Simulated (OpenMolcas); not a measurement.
# GeCNClF (SMILES N#[C][Ge]([F])[Cl]): methods side by side

The species is GeCNClF (5 atoms), meant as a doublet with charge 0. As SMILES, `N#[C][Ge]([F])[Cl]`. The shape is that of a PBE0-D4/def2-TZVP optimisation.

```jsonl
{"atom": "N", "x (Å)": "1.1698", "y (Å)": "-1.3329", "z (Å)": "1.5570"}
{"atom": "C", "x (Å)": "0.6477", "y (Å)": "-0.7550", "z (Å)": "0.7073"}
{"atom": "Ge", "x (Å)": "-0.0632", "y (Å)": "0.1272", "z (Å)": "-0.8534"}
{"atom": "F", "x (Å)": "-1.7221", "y (Å)": "-0.3430", "z (Å)": "-0.9134"}
{"atom": "Cl", "x (Å)": "0.0175", "y (Å)": "2.2301", "z (Å)": "-0.5390"}
```

Quantity: the dipole moment, in D. The values are calculated.

```tsv
level	kind	program	value (D)	CPU time
UHF/cc-pVDZ	Hartree–Fock	OpenMolcas	2.98	20 s
USVWN5/cc-pVDZ	LDA	OpenMolcas	2.30	43 s
U-revPBE/cc-pVDZ	GGA	OpenMolcas	2.32	50 s
UBLYP/cc-pVDZ	GGA	OpenMolcas	2.32	61 s
UPBE/cc-pVDZ	GGA	OpenMolcas	2.30	62 s
UM06-L/cc-pVDZ	meta-GGA	OpenMolcas	2.46	64 s
UTPSS/cc-pVDZ	meta-GGA	OpenMolcas	2.37	66 s
UBHLYP/cc-pVDZ	global hybrid	OpenMolcas	2.71	61 s
```

All-electron rows without a relativistic Hamiltonian named are non-relativistic. The values span 2.30 to 2.98 D. Magnitudes only. Times are those of the runs behind each value, whatever else they computed, on shared processors: orders of magnitude only.

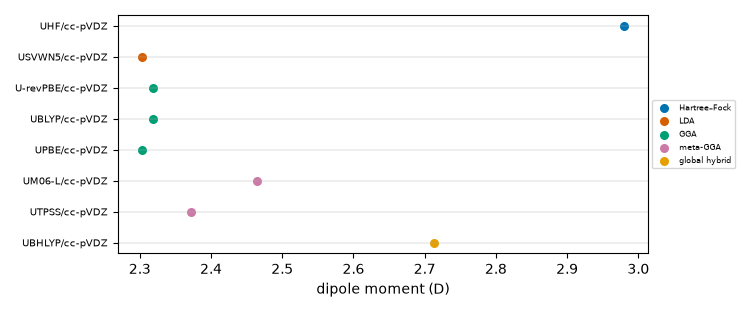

The values of the table, level by level.

Hardware for the timed runs behind this: one thread of AMD EPYC 7R43 (Zen 3). The hosts were shared with other jobs.
